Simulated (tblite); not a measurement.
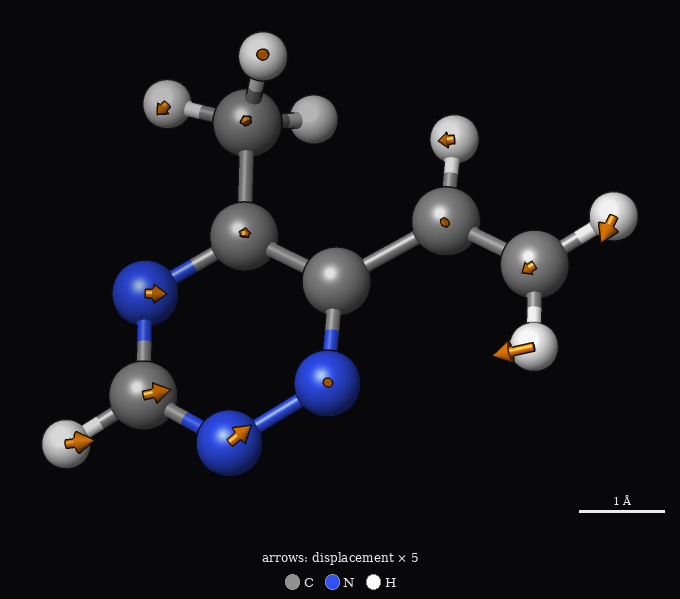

This is a relaxation of C₆H₇N₃. The starting structure is drawn; orange arrows show the displacements, magnified 5 times. The two geometries are superimposed by the best rigid fit.

A ball-and-stick model, seen at a tilt.

These are results of tblite 0.8.0, GFN2-xTB geometry optimisation, gas phase, not measurements. 

> Which element moves most?

Hydrogen: up to 0.11 Å, against 0.07 Å for carbon.

> Describe the change and its energy.

Over 37 geometry steps the energy falls by 20.3 kJ/mol. The atom that moves furthest after the best rigid fit is an H atom (0.11 Å). By element the largest moves are H 0.11 Å, C 0.07 Å, N 0.07 Å. Among the contacts that change: N–N 1.362 → 1.300 Å, C–N 1.354 → 1.322 Å, C–C 1.487 → 1.457 Å, C–C 1.398 → 1.418 Å. Bond angles that change, for instance: C–C–H 123.4° → 120.5°, C–C–N 121.6° → 119.1°, H–C–H 106.9° → 109.4°.
